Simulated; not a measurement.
**One shape, several levels: triplet [BClH3]−**

We compute a comparison of 6 runs (U-revPBE/STO-3G, UBLYP/STO-3G, UCAM-B3LYP/STO-3G, UHSE06/STO-3G, USVWN5/STO-3G, UCCSDT/STO-3G) of triplet [BClH3]−. 

The calculation is run with an electronic-structure code.

## Step 1: The molecule

The species is [BClH3]− (5 atoms), typed as a triplet with charge -1. SMILES of the parent species: `[H][B-]([H])([H])Cl`. Geometry: a GFN2-xTB relaxation, a rough one for these elements and not checked as a minimum. That shape belongs to the parent species and isn't relaxed for this state.

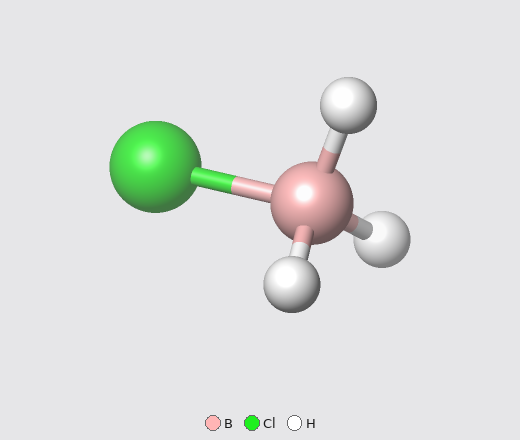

Viewed from a chosen angle; boron pink, chlorine green, hydrogen white.

## Step 2: The energy at U-revPBE/STO-3G (run 1)

input.yaml

```yaml
crystal:
  periodic: [false, false, false]
  atoms:
    - symbol: B
      position_ang: [-0.001280, 0.001630, -0.167010]
    - symbol: Cl
      position_ang: [0.013600, -0.021140, 1.707330]
    - symbol: H
      position_ang: [1.152300, 0.011380, -0.522240]
    - symbol: H
      position_ang: [-0.586640, 1.005700, -0.497000]
    - symbol: H
      position_ang: [-0.577980, -0.997580, -0.521080]
basis:
  gaussian: {orbitals: STO-3G}
magnetization: {spin_polarized: true, initial_magnetization: 2}
accuracy: high
hamiltonian: {xc: {name: revPBE}}
total_charge: -1
```

Started as:

```
dft run input.yaml --threads 1 --pin off --max-ram 2610MiB --events-out events.jsonl --progress --plain --runs-dir runs
```

Standard output:

```text
Warning: RAYON_NUM_THREADS=1 ignored (pool sized by the plan → 1); use --threads N
Functional definition: revPBE
  name "revPBE"
  parameter kappa = 1.245
  parameter beta = 0.06672455060314922
  exchange = pbe_x(kappa = kappa, mu = beta*pi^2/3)
  correlation = pbe_c(beta = beta)
282 factors; integrals over basis functions are off by at most 2.4e-8 eV
mean field evaluation 1: about -13086.9590 eV, gradient 9.9e0 eV
mean field evaluation 2: about -13085.8087 eV, gradient 1.0e1 eV
mean field evaluation 4: about -13088.7647 eV, gradient 3.0e0 eV
mean field evaluation 8: about -13088.7924 eV, gradient 2.9e0 eV
mean field evaluation 16: about -13088.8626 eV, gradient 1.7e-3 eV
mean field evaluation 32: about -13088.8616 eV, gradient 5.7e-4 eV
mean field -13088.86263231 eV, -481.0068297877 hartree, gradient 9.1e-8 eV, S^2 2.001043; 3 other end points of the search recorded, 0 dependent functions left out
reference -13088.86263431 eV, -481.0068298610 hartree; 14, 12 occupied and 3, 5 virtual orbitals, 282 factors
Total energy: -13088.86263431 eV, -481.0068298610 hartree
```

It took 5.7 s on 1 thread of Intel Xeon Platinum 8259CL at 2.50GHz (Skylake/Cascade Lake), shared host; peak memory 0.14 GiB.

## Step 3: The energy at UBLYP/STO-3G (run 2)

input.yaml

```yaml
crystal:
  periodic: [false, false, false]
  atoms:
    - {symbol: B, position_ang: [-0.001280, 0.001630, -0.167010]}
    - {symbol: Cl, position_ang: [0.013600, -0.021140, 1.707330]}
    - {symbol: H, position_ang: [1.152300, 0.011380, -0.522240]}
    - {symbol: H, position_ang: [-0.586640, 1.005700, -0.497000]}
    - {symbol: H, position_ang: [-0.577980, -0.997580, -0.521080]}
basis:
  gaussian: {orbitals: STO-3G}
total_charge: -1
magnetization: {spin_polarized: true, initial_magnetization: 2}
hamiltonian: {xc: {name: BLYP}}
accuracy: high
```

Started as:

```
dft run input.yaml --threads 1 --pin off --max-ram 2610MiB --events-out events.jsonl --progress --plain --runs-dir runs
```

Standard output:

```text
Warning: RAYON_NUM_THREADS=1 ignored (pool sized by the plan → 1); use --threads N
Functional definition: BLYP
  name "BLYP"
  parameter beta = 0.0042
  parameter a = 0.04918
  parameter b = 0.132
  parameter c = 0.2533
  parameter d = 0.349
  exchange = b88_x(beta = beta)
  correlation = lyp_c(a = a, b = b, c = c, d = d)
282 factors; integrals over basis functions are off by at most 2.4e-8 eV
mean field evaluation 1: about -13087.2072 eV, gradient 9.9e0 eV
mean field evaluation 2: about -13085.9854 eV, gradient 1.1e1 eV
mean field evaluation 4: about -13089.0479 eV, gradient 3.1e0 eV
mean field evaluation 8: about -13089.0714 eV, gradient 3.0e0 eV
mean field evaluation 16: about -13089.1475 eV, gradient 4.4e-2 eV
mean field evaluation 32: about -13089.0987 eV, gradient 1.4e0 eV
mean field -13089.14734790 eV, -481.0172928925 hartree, gradient 2.3e-8 eV, S^2 2.000625; 3 other end points of the search recorded, 0 dependent functions left out
reference -13089.14738143 eV, -481.0172941247 hartree; 14, 12 occupied and 3, 5 virtual orbitals, 282 factors
Total energy: -13089.14738143 eV, -481.0172941247 hartree
```

Wall time 6.3 s (1 thread of Intel Xeon Platinum 8259CL at 2.50GHz (Skylake/Cascade Lake), shared host); peak memory 0.14 GiB.

Run 3 isn't shown in full; the table further down has it.

## Step 4: A single-point energy at UHSE06/STO-3G (run 4)

run.yaml

```yaml
crystal:
  periodic: [false, false, false]
  atoms:
    - {symbol: B, position_ang: [-0.001280, 0.001630, -0.167010]}
    - {symbol: Cl, position_ang: [0.013600, -0.021140, 1.707330]}
    - {symbol: H, position_ang: [1.152300, 0.011380, -0.522240]}
    - {symbol: H, position_ang: [-0.586640, 1.005700, -0.497000]}
    - {symbol: H, position_ang: [-0.577980, -0.997580, -0.521080]}
basis:
  gaussian:
    orbitals: STO-3G
hamiltonian:
  xc: {name: HSE06}
total_charge: -1
accuracy: high
magnetization:
  spin_polarized: true
  initial_magnetization: 2
```

Started as:

```
dft run run.yaml --threads 1 --pin off --max-ram 2610MiB --events-out events.jsonl --progress --plain --runs-dir runs
```

Standard output:

```text
Warning: RAYON_NUM_THREADS=1 ignored (pool sized by the plan → 1); use --threads N
Functional definition: HSE06
  name "HSE06"
  parameter a = 0.25
  parameter omega = 0.11/bohr
  exchange = pbe_x - a*pbe_x_sr(omega) + a*exact_x_sr(omega)
  correlation = pbe_c
282 factors; integrals over basis functions are off by at most 2.4e-8 eV
56 factors; integrals over basis functions are off by at most 1.1e-9 eV
mean field evaluation 1: about -13084.9231 eV, gradient 8.6e0 eV
mean field evaluation 2: about -13084.5743 eV, gradient 8.1e0 eV
mean field evaluation 4: about -13086.0715 eV, gradient 4.8e-1 eV
mean field evaluation 8: about -13086.0676 eV, gradient 6.5e-2 eV
mean field evaluation 16: about -13086.0685 eV, gradient 1.3e-3 eV
mean field evaluation 32: about -13086.0435 eV, gradient 1.1e0 eV
mean field evaluation 64: about -13085.7133 eV, gradient 5.0e0 eV
mean field -13086.06965092 eV, -480.9041896146 hartree, gradient 2.2e-8 eV, S^2 2.000912; 10 other end points of the search recorded, 0 dependent functions left out
reference -13086.06965252 eV, -480.9041896735 hartree; 14, 12 occupied and 3, 5 virtual orbitals, 282 factors
Total energy: -13086.06965252 eV, -480.9041896735 hartree
```

Run time: 20 s. Hardware: 1 thread of Intel Xeon Platinum 8259CL at 2.50GHz (Skylake/Cascade Lake), shared host; peak memory 0.14 GiB.

Run 5 isn't shown in full; the table further down has it.

## Step 5: A single-point energy at UCCSDT/STO-3G (run 6)

molecule.yaml

```yaml
crystal:
  periodic: [false, false, false]
  atoms:
    - symbol: B
      position_ang: [-0.001280, 0.001630, -0.167010]
    - symbol: Cl
      position_ang: [0.013600, -0.021140, 1.707330]
    - symbol: H
      position_ang: [1.152300, 0.011380, -0.522240]
    - symbol: H
      position_ang: [-0.586640, 1.005700, -0.497000]
    - symbol: H
      position_ang: [-0.577980, -0.997580, -0.521080]
basis:
  gaussian:
    orbitals: STO-3G
total_charge: -1
accuracy: high
magnetization:
  spin_polarized: true
  initial_magnetization: 2
correlation:
  method: ccsdt
  frozen_orbitals: {B: 1, Cl: 5, H: 0}
scf:
  omitted_lower_state_checks: [cluster_reference, increment]
```

Started as:

```
dft run molecule.yaml --threads 1 --pin off --max-ram 2610MiB --events-out events.jsonl --progress --plain --runs-dir runs
```

Standard output:

```text
Warning: RAYON_NUM_THREADS=1 ignored (pool sized by the plan → 1); use --threads N
[... 15 lines left out ...]
6 core orbitals not correlated: weight in the atoms' cores, before any rotation towards them, 1.000 or more for the frozen orbitals, at most 0.000 for the correlated occupied ones
[... 70 lines left out ...]
Total energy: -13068.30450375 eV, -480.2513324977 hartree
Checks for a lower state left out: cluster_reference, increment
```

Wall time 3.3 s (1 thread of Intel Xeon Platinum 8259CL at 2.50GHz (Skylake/Cascade Lake), shared host).

## Step 6: All runs side by side

```
run              level  frozen core orbitals  energy (Eh)   ⟨S²⟩  wall time
  1    U-revPBE/STO-3G                     –  -481.006830  2.001      5.7 s
  2       UBLYP/STO-3G                     –  -481.017294  2.001      6.3 s
  3  UCAM-B3LYP/STO-3G                     –  -481.048350  2.001       19 s
  4      UHSE06/STO-3G                     –  -480.904190  2.001       20 s
  5      USVWN5/STO-3G                     –  -479.240795  2.001      4.8 s
  6      UCCSDT/STO-3G                     6  -480.251332  2.004      3.3 s
```

## Step 7: What came out

| quantity | value |
| --- | --- |
| run 6: total energy | -480.25133 Eh |
| run 6: correlation energy (6 core orbitals frozen) | -58.7 mEh |
| run 6: ⟨S²⟩ | 2.004 |
| run 6: T1 diagnostic | 0.034 |

**Reading.** Totals of different functionals can't be ranked against each other. All runs together took 59 s, the longest 20 s.
